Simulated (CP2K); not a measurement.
# CSe (SMILES [C][Se]) at HF/STO-3G

What is the energy change on altering one bond length of CSe at HF/STO-3G? 

Program for the calculation: CP2K 2026.2.

6 further runs of the same task are left out: 4 that didn't finish, 2 set aside as unsound or not needed.

### 1 The molecule

CSe has 2 atoms, charge 0, and is taken as a singlet. As SMILES, `[C][Se]`. The coordinates come from a PBE0-D4/def2-TZVP relaxation.

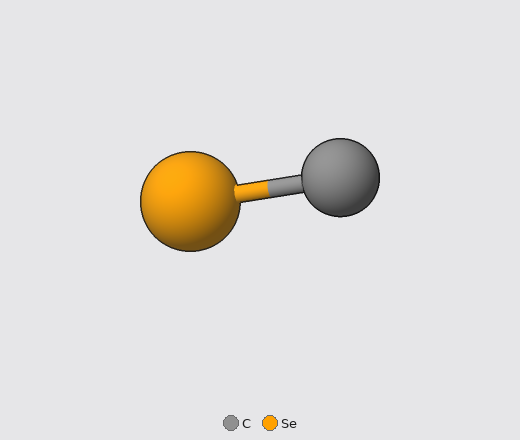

Viewed from a chosen angle; carbon grey, selenium orange.

### 2 The energy at HF/STO-3G

job.inp

```
&GLOBAL
   PROJECT job
   RUN_TYPE ENERGY
   PRINT_LEVEL MEDIUM
&END

&FORCE_EVAL
   METHOD Quickstep
   &DFT
      BASIS_SET_FILE_NAME ./sto_3g.basis
      POTENTIAL_FILE_NAME POTENTIAL
      ! Quickstep
      &QS
         METHOD GAPW
         EPS_DEFAULT 1.0E-10
      &END
      ! real-space grids
      &MGRID
         CUTOFF 280
         REL_CUTOFF 50
         NGRIDS 4
      &END
      &POISSON
         PERIODIC NONE
         POISSON_SOLVER MULTIPOLE
      &END
      ! self-consistent field
      &SCF
         SCF_GUESS ATOMIC
         EPS_SCF 1.0E-07
         MAX_SCF 150
         ADDED_MOS 5
         &DIAGONALIZATION
            ALGORITHM STANDARD
         &END
         &MIXING
            METHOD DIRECT_P_MIXING
            ALPHA 0.4
         &END
      &END
      &XC
         &XC_FUNCTIONAL NONE
         &END
         ! exact exchange
         &HF
            FRACTION 1
            &SCREENING
               EPS_SCHWARZ 1.0E-10
            &END
            &MEMORY
               MAX_MEMORY 1050
            &END
         &END
      &END
      ! extra output
      &PRINT
         &MOMENTS
            PERIODIC F
            REFERENCE COM
            MAX_MOMENT 1
         &END
         &MO ON
            ENERGIES T
            OCCUPATION_NUMBERS T
            NDIGITS 6
            &EACH
               QS_SCF 0
            &END
            ADD_LAST NUMERIC
         &END
         &LOWDIN ON
         &END
         &HIRSHFELD OFF
         &END
      &END
   &END
   ! atoms, cell and kinds
   &SUBSYS
      &CELL
         ABC 7 7 8.7
         PERIODIC NONE
      &END
      &COORD
         C      0.000000     0.000000    -0.008520
         Se     0.000000     0.000000     1.662780
      &END
      &TOPOLOGY
         &CENTER_COORDINATES
         &END
      &END
      &KIND C
         BASIS_SET STO-3G
         POTENTIAL ALL
         LEBEDEV_GRID 194
         RADIAL_GRID 100
      &END
      &KIND Se
         BASIS_SET STO-3G
         POTENTIAL ALL
         LEBEDEV_GRID 194
         RADIAL_GRID 100
      &END
   &END
&END
```

Started as:

```
$ OMP_NUM_THREADS=1 cp2k.psmp -i job.inp > job.out 2>&1
```

Log:

```text
CP2K| version string:                                       CP2K version 2026.2
[...]
 GLOBAL| Method name                                                        CP2K
[...]
 GLOBAL| Run type                                                         ENERGY
[...]
 *** WARNING in qs_environment.F:2210 :: More added MOs requested than     ***
 *** available. The full set of unoccupied MOs will be used. Use           ***
 *** 'ADDED_MOS -1' to always use all available MOs and to get rid of this ***
[...]
 DFT| Spin restricted Kohn-Sham (RKS) calculation                            RKS
 DFT| Multiplicity                                                             1
[...]
 DFT| Charge                                                                   0
[...]
 QS| Method:                                                                GAPW
[...]
 QS| Density cutoff [a.u.]:                                                140.0
[...]
 QS| Relative density cutoff [a.u.]:                                        25.0
[...]
                             - Atoms:                                          2
[...]
                             - Spherical basis functions:                     23
[...]
 Number of electrons:                                                         40
[...]
     1 P_Mix/Diag. 0.40E+00    0.7     0.74242848     -2410.7021541813 -2.41E+03
[...]
    14 DIIS/Diag.  0.11E-06    0.1     0.00000007     -2410.8390560927 -2.73E-12
  *** SCF run converged in    14 steps ***
[...]
  Overlap energy of the core charge distribution:               0.00002064832605
  Self energy of the core charge distribution:               -668.52760797317501
  Core Hamiltonian energy:                                  -1918.89060975195935
  Hartree energy:                                              48.40583122879481
  Exchange-correlation energy:                                  0.00000000000000
  Hartree-Fock Exchange energy:                               -91.65743918536118
[...]
                     Mulliken Population Analysis
 #  Atom  Element  Kind  Atomic population                           Net charge
       1     C        1          6.048509                             -0.048509
       2     Se       2         33.951491                              0.048509
 # Total charge                             40.000000                 -0.000000
[...]
  Dipole moment [Debye]
    X= -0.2500007E-09 Y= -0.2500045E-09 Z=  0.1845132E+00  Total=      0.1845132
 ENERGY| Total FORCE_EVAL ( QS ) energy [hartree]          -2410.839056092721421
[...]
```

Run time: 2.5 s. Hardware: 1 thread of Arm Neoverse V1, shared host; peak memory 0.3 GiB.

### 3 The distorted shape, same level

run.inp

```
&GLOBAL
    PROJECT_NAME run
    RUN_TYPE ENERGY
    PRINT_LEVEL MEDIUM
&END

&FORCE_EVAL
    METHOD QUICKSTEP
    &DFT
        BASIS_SET_FILE_NAME ./sto_3g.basis
        POTENTIAL_FILE_NAME POTENTIAL
        CHARGE 0
        MULTIPLICITY 1
        &QS
            METHOD GAPW
            EPS_DEFAULT 1.0E-10
        &END
        &MGRID
            CUTOFF 280
            REL_CUTOFF 50
            NGRIDS 4
        &END
        &POISSON
            PERIODIC NONE
            POISSON_SOLVER MULTIPOLE
        &END
        &SCF
            SCF_GUESS ATOMIC
            EPS_SCF 1.0E-07
            MAX_SCF 100
            ADDED_MOS 3
            &DIAGONALIZATION
                ALGORITHM STANDARD
            &END
            &MIXING
                METHOD DIRECT_P_MIXING
                ALPHA 0.4
            &END
        &END
        &XC
            &XC_FUNCTIONAL NONE
            &END
            &HF
                FRACTION 1
                &SCREENING
                    EPS_SCHWARZ 1.0E-10
                    SCREEN_ON_INITIAL_P F
                &END
                &INTERACTION_POTENTIAL
                    POTENTIAL_TYPE COULOMB
                &END
                &MEMORY
                    MAX_MEMORY 1050
                &END
            &END
        &END
        &PRINT
            &MOMENTS
                PERIODIC F
                REFERENCE COM
                MAX_MOMENT 1
            &END
            &MO ON
                ENERGIES T
                OCCUPATION_NUMBERS T
                NDIGITS 6
                &EACH
                    QS_SCF 0
                &END
                ADD_LAST NUMERIC
            &END
            &LOWDIN ON
            &END
            &HIRSHFELD OFF
            &END
        &END
    &END
    &SUBSYS
        &CELL
            ABC [angstrom] 7 7 8.9
            PERIODIC NONE
        &END
        &COORD
            C      0.000000     0.000000    -0.259220
            Se     0.000000     0.000000     1.662780
        &END
        &TOPOLOGY
            &CENTER_COORDINATES
            &END
        &END
        &KIND C
            BASIS_SET STO-3G
            POTENTIAL ALL
            LEBEDEV_GRID 194
            RADIAL_GRID 100
        &END
        &KIND Se
            BASIS_SET STO-3G
            POTENTIAL ALL
            LEBEDEV_GRID 194
            RADIAL_GRID 100
        &END
    &END
&END
```

Started as:

```
$ OMP_NUM_THREADS=1 cp2k.psmp -i run.inp -o run.out
```

Log:

```text
CP2K| version string:                                       CP2K version 2026.2
[...]
 GLOBAL| Method name                                                        CP2K
[...]
 GLOBAL| Run type                                                         ENERGY
[...]
 DFT| Spin restricted Kohn-Sham (RKS) calculation                            RKS
 DFT| Multiplicity                                                             1
[...]
 DFT| Charge                                                                   0
[...]
 QS| Method:                                                                GAPW
[...]
 QS| Density cutoff [a.u.]:                                                140.0
[...]
 QS| Relative density cutoff [a.u.]:                                        25.0
[...]
                             - Atoms:                                          2
[...]
                             - Spherical basis functions:                     23
[...]
 Number of electrons:                                                         40
[...]
     1 P_Mix/Diag. 0.40E+00    0.7     0.73495450     -2410.3269236911 -2.41E+03
[...]
    16 DIIS/Diag.  0.56E-07    0.1     0.00000005     -2410.7830696450 -9.09E-13
  *** SCF run converged in    16 steps ***
[...]
  Overlap energy of the core charge distribution:               0.00000023295594
  Self energy of the core charge distribution:               -668.52760797317501
  Core Hamiltonian energy:                                  -1919.10744600701105
  Hartree energy:                                              48.41449656997311
  Exchange-correlation energy:                                  0.00000000000000
  Hartree-Fock Exchange energy:                               -91.59371479861814
[...]
                     Mulliken Population Analysis
 #  Atom  Element  Kind  Atomic population                           Net charge
       1     C        1          5.893778                              0.106222
       2     Se       2         34.106222                             -0.106222
 # Total charge                             40.000000                  0.000000
[...]
  Dipole moment [Debye]
    X=  0.1338868E-09 Y=  0.1338848E-09 Z= -0.1108571E+01  Total=      1.1085709
 ENERGY| Total FORCE_EVAL ( QS ) energy [hartree]          -2410.783069645030992
[...]
```

Wall time 2.8 s (1 thread of Arm Neoverse V1, shared host); peak memory 0.3 GiB.

### 4 Summary of results

At HF/STO-3G:

```
                                                          quantity           value
                                         first shape: total energy  -2410.83906 Eh
                                        first shape: dipole moment          0.18 D
                                          first shape: HOMO energy        -9.13 eV
                                          first shape: LUMO energy         5.58 eV
                                        first shape: HOMO–LUMO gap        14.71 eV
                                     distorted shape: total energy  -2410.78307 Eh
                                    distorted shape: dipole moment          1.11 D
                                      distorted shape: HOMO energy        -7.51 eV
                                      distorted shape: LUMO energy         4.36 eV
                                    distorted shape: HOMO–LUMO gap        11.87 eV
energy change with the C1–Se2 bond stretched from 1.671 to 1.922 Å        1.523 eV
```

**Reading.** With the C1–Se2 bond stretched from 1.671 to 1.922 Å the energy rises by 1.52 eV (35 kcal/mol). The first shape isn't relaxed at this level, so the change isn't measured from a minimum. The minimal basis adds a large error of its own.
